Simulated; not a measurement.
A series of calculations on Si2H6O and related structures

**1. Relaxation**

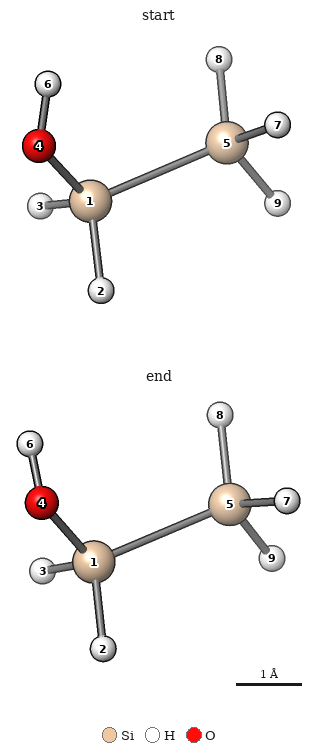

The structure of Si$_{2}$H$_{6}$O before (top) and after (bottom) a relaxation, at one scale.

The picture is a ball-and-stick view, seen at a tilt.

It is one of the separated products of a reaction.

Theory: RKS PBE0-D4/def2-TZVP. Settings: force threshold 0.005 eV/Å; at most 200 steps.

Describe what moved and what it gained.

Over 8 accepted moves (9 points after the start) the energy falls by 1.95 kJ/mol. The largest force component goes from 0.45 to 0.0013 eV/Å. The line search rejected the trial step at point 5 of the run, counted from 0. H6 moves most after the best rigid fit: 0.36 Å. Largest moves by element: H 0.36 Å, O 0.08 Å, Si 0.07 Å. Some distances before and after: Si1–O4 1.644 → 1.654 Å, O4–H6 0.967 → 0.958 Å. Among other motions, groups turn about Si1–O4 by about 25°.

**2. Relaxation**

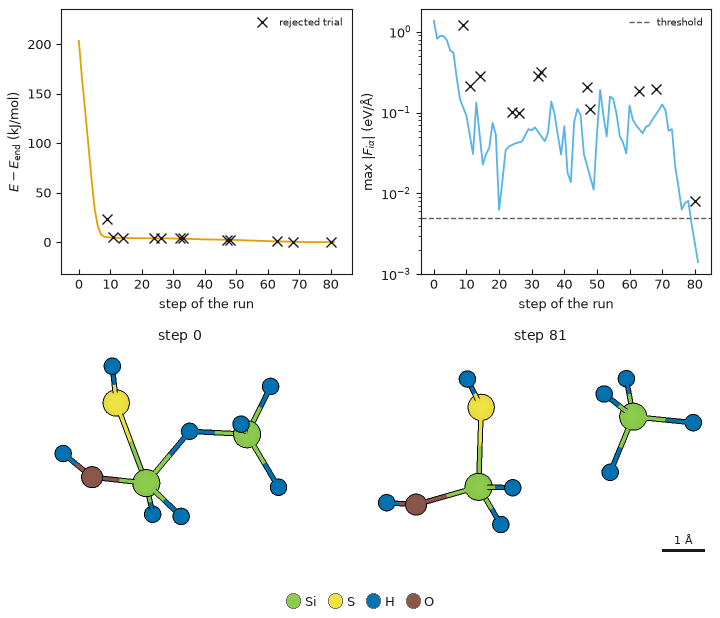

First and last geometry of a relaxation of Si$_{2}$H$_{8}$SO (started from a transition state, displaced along its imaginary mode), with the history of the run. The picture is a ball-and-stick view, seen at a tilt.

The calculation used RKS PBE0-D4/def2-TZVP.

Input file:
```yaml
crystal:
  periodic: [false, false, false]
  atoms:
    - {symbol: Si, position_ang: [0.492940, -0.123008, -0.955254]}
    - {symbol: S, position_ang: [2.062979, 0.664097, 0.816725]}
    - {symbol: H, position_ang: [-0.830900, -0.550491, -1.607711]}
    - {symbol: H, position_ang: [1.349424, -1.349198, -1.026356]}
    - {symbol: O, position_ang: [0.620750, 1.281735, -1.775474]}
    - {symbol: H, position_ang: [0.096170, -0.232336, 0.656686]}
    - {symbol: Si, position_ang: [-1.367467, -0.717075, 0.942295]}
    - {symbol: H, position_ang: [1.410399, 1.758857, 1.142640]}
    - {symbol: H, position_ang: [1.418480, 1.794773, -1.457486]}
    - {symbol: H, position_ang: [-2.388929, 0.319813, 0.530361]}
    - {symbol: H, position_ang: [-1.201495, -0.771272, 2.387871]}
    - {symbol: H, position_ang: [-1.662251, -2.075995, 0.345603]}
basis:
  gaussian: {orbitals: def2-TZVP}
hamiltonian: {xc: pbe0, dispersion: d4}
relax: {f_tol: 0.005, max_steps: 200}
```

Command:
```bash
dft run in.yaml --threads 4 --pin off --events-out ev --progress --plain --max-ram 9574MiB
```

Question: What do the curves and the structures tell?

Answer: It converged. The largest move after the best rigid fit is that of H6, 2.39 Å. By element the largest moves are H 2.39 Å, O 1.12 Å, Si 0.86 Å, S 0.68 Å. Some distances before and after: Si1–H6 1.664 → 4.620 Å, Si1–Si7 2.723 → 4.093 Å, Si1–S2 2.495 → 2.136 Å, H6–Si7 1.568 → 1.483 Å. Bonds break, among them: Si1–H6 (1.66 → 4.62 Å). Bond angles that change, for instance: S2–Si1–H3 158.7° → 111.5°, S2–Si1–O5 92.1° → 113.3°, H4–Si1–O5 129.5° → 112.7°. The energy falls by 203.3 kJ/mol in 69 accepted moves (81 points after the start). The largest force component goes from 1.4 to 0.0014 eV/Å. The line search rejected the trial steps at points 9, 11, 14, 24, 26, 32, 33, 47 and more of the run, counted from 0. The forces were under the threshold at step 79 (counted from 0), but the run went on from there.

**3. Reaction**

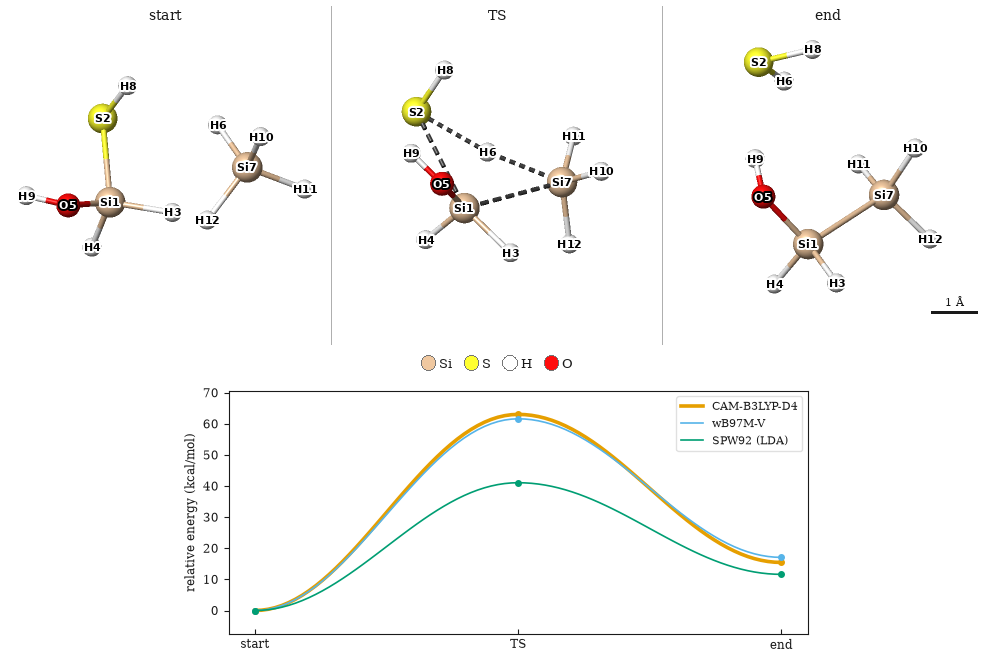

A reaction step of Si$_{2}$H$_{8}$SO, with its energy diagram. The picture is a ball-and-stick view, seen at a tilt. Dashed sticks mark bonds that form or break.

Stationary points at PBE0-D4/def2-TZVP, single-point energies with CAM-B3LYP-D4, wB97M-V, SPW92 (LDA) (def2-TZVPP where no basis is named). The energies are electronic, without zero-point or thermal terms, and both ends are the minima reached downhill from the saddle, with any fragments still in contact.

> Describe the step and its energetics.

Counted by bonded pieces, the start holds SiH₄ + SiH₄SO and the end holds H₂S + Si₂H₆O. From the start over the saddle to the end, bonds form: Si1–Si7 (4.09 → 2.57 → 2.35 Å), S2–H6 (3.59 → 1.81 → 1.34 Å). Bonds break: Si1–S2 (2.14 → 2.61 → 4.24 Å), H6–Si7 (1.48 → 1.79 → 3.42 Å). The saddle has one imaginary mode, 942i cm⁻¹. With CAM-B3LYP-D4 the barrier is 63.0 kcal/mol from the start and 47.6 kcal/mol from the end, and the end lies 15.4 kcal/mol above the start.

| level | barrier from the start (kcal/mol) | barrier from the end (kcal/mol) | the end less the start (kcal/mol) |
| --- | --- | --- | --- |
| CAM-B3LYP-D4 | 63.0 | 47.6 | 15.4 |
| wB97M-V | 61.6 | 44.5 | 17.1 |
| SPW92 (LDA) | 41.1 | 29.5 | 11.6 |

Limits of the set-up: the start holds two separate molecules, 3.0 Å apart at their closest, whose relative position is a soft coordinate.

**4. Reaction**

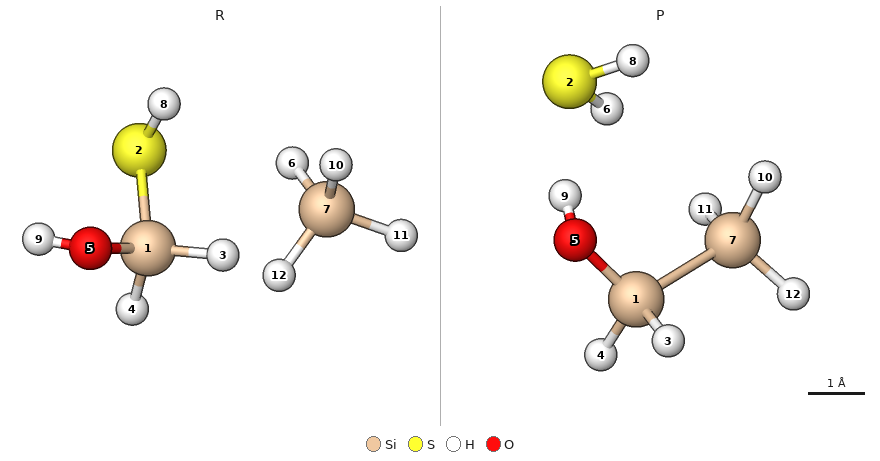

Reactant (R) and product (P) of one elementary step of Si2H8SO. Style: ball-and-stick. Shown at a tilt.

Stationary points at PBE0-D4/def2-TZVP, single-point energies with CCSD(T)/CBS, BHLYP-D4, r2SCAN0-D4, r2SCAN-D4 (def2-TZVPP where no basis is named). The energies are electronic, without zero-point or thermal terms, and both ends are the minima reached downhill from the saddle, with any fragments still in contact. CCSD(T)/CBS stands for a frozen-core estimate: MP2 correlation extrapolated from def2-TZVPP and def2-QZVPP, CCSD(T) minus MP2 from the smaller set.

R:
```xyz
12

Si    0.7586    0.3292   -1.4113
S     1.4842    0.9057    0.5132
H    -0.7090    0.4734   -1.5011
H     1.1878   -1.0872   -1.5176
O     1.3420    1.2605   -2.6308
H    -0.4323   -1.0483    2.8347
Si   -1.4393   -1.0667    1.7462
H     0.8702    2.1015    0.5063
H     2.2928    1.3736   -2.6835
H    -1.8797    0.3157    1.4337
H    -2.6171   -1.8646    2.1792
H    -0.8581   -1.6929    0.5309
```

P:
```xyz
12

Si   -0.0886   -0.6306   -1.5489
S     1.8599    1.7235    1.3953
H    -1.0724   -0.5226   -2.6570
H     0.6726   -1.9006   -1.7358
O     0.8850    0.6913   -1.6365
H     1.4909    0.6021    2.0351
Si   -1.2331   -0.7778    0.4996
H     0.6478    2.2783    1.5550
H     1.3096    0.9817   -0.8175
H    -1.8830    0.5154    0.8561
H    -0.3057   -1.1288    1.6150
H    -2.2828   -1.8320    0.4395
```

> Predict the saddle point between them and the barrier.

Counted by bonded pieces, R holds SiH₄ + SiH₄SO and P holds H₂S + Si₂H₆O. From R over the saddle to P, bonds form: Si1–Si7 (4.09 → 2.57 → 2.35 Å), S2–H6 (3.59 → 1.81 → 1.34 Å). Bonds break: Si1–S2 (2.14 → 2.61 → 4.24 Å), H6–Si7 (1.48 → 1.79 → 3.42 Å). The saddle has one imaginary mode, 942i cm⁻¹. With CCSD(T)/CBS the barrier is 61.1 kcal/mol from R and 44.9 kcal/mol from P, and P lies 16.2 kcal/mol above R.

```
      level  barrier from R (kcal/mol)  barrier from P (kcal/mol)  P less R (kcal/mol)
CCSD(T)/CBS                       61.1                       44.9                 16.2
   BHLYP-D4                       66.2                       49.7                 16.6
 r2SCAN0-D4                       57.3                       41.5                 15.9
  r2SCAN-D4                       53.0                       37.8                 15.2
```

Against CCSD(T)/CBS, r2SCAN0-D4 comes closest on the barrier from R (−3.8 kcal/mol) and r2SCAN-D4 misses most (−8.1 kcal/mol).

Saddle geometry:

```xyz
12

Si    0.3609   -0.1688   -0.9809
S     1.9988    0.6227    0.8884
H    -0.9024   -0.5527   -1.6943
H     1.2709   -1.3318   -1.0423
O     0.6166    1.2575   -1.7337
H     0.3360   -0.0735    0.7417
Si   -1.3330   -0.7101    0.8697
H     1.4061    1.7929    1.1874
H     1.4098    1.7031   -1.4172
H    -2.3800    0.2681    0.4886
H    -1.1620   -0.7399    2.3452
H    -1.6216   -2.0677    0.3474
```

The saddle point in the same view, with dashed sticks for the bonds that form or break:

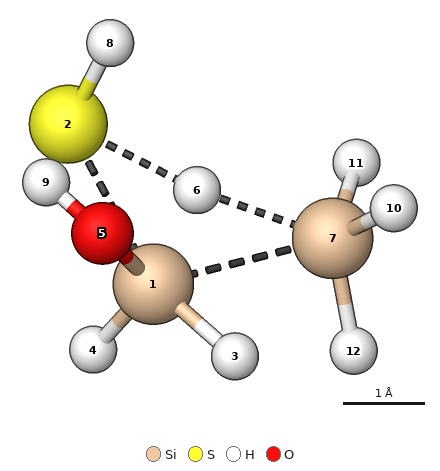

Limits of the set-up: the start holds two separate molecules, 3.0 Å apart at their closest, whose relative position is a soft coordinate.

Run times: 23 of the runs behind this (inputs of 9 to 12 atoms) needed 2.1 s to 7.2 min of wall time each (median 6.5 s), on 4 threads of Intel Xeon Platinum 8259CL. For example: BHLYP-D4/def2-TZVPP (3 runs), 4.7 to 5.5 s each; CAM-B3LYP-D4/def2-TZVPP (3 runs), 6 to 6.5 s each; r2SCAN0-D4/def2-TZVPP (3 runs), 6.5 to 8 s each; wB97M-V/def2-TZVPP (3 runs), 12 to 13 s each; PBE0-D4/def2-TZVP vibrational analysis (3 runs), 4.1 to 4.4 min each; PBE0-D4/def2-TZVP, 7.2 min. Each time covers all that its run computed. The hosts were shared, and the program was a development build.
